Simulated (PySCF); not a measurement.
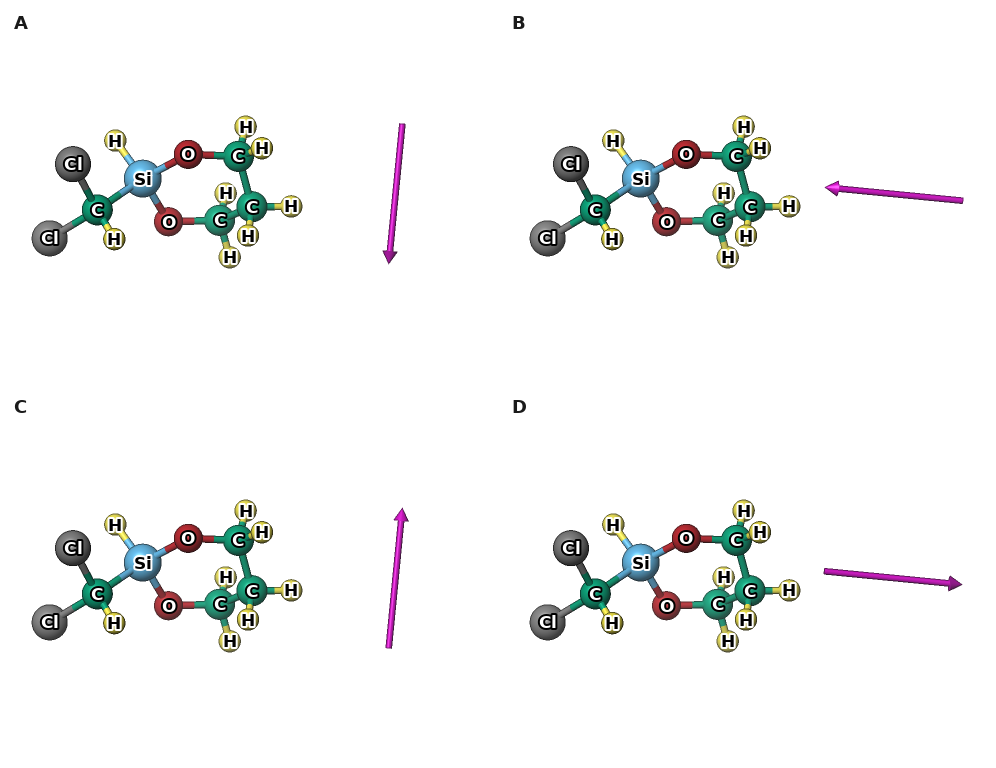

The same molecule four times, each with an arrow. The computed structure is the end point of a PBE0-D3(BJ)/def2-SVP optimisation. No frequency run is at hand to confirm it as a minimum. Properties computed with B3LYP/def2-SVPD in acetonitrile (IEF-PCM) (PySCF 2.14.0).

> Which arrow points along the dipole moment, from the negative to the positive end?

D. The dipole moment is 4.90 D.

The TDDFT B3LYP/def2-SVPD run behind this (17 atoms in its input) took 2.1 min (wall time) on one thread of Arm Neoverse N1, with a peak memory of 1.1 GiB. The host was shared with other jobs, which can slow a run.
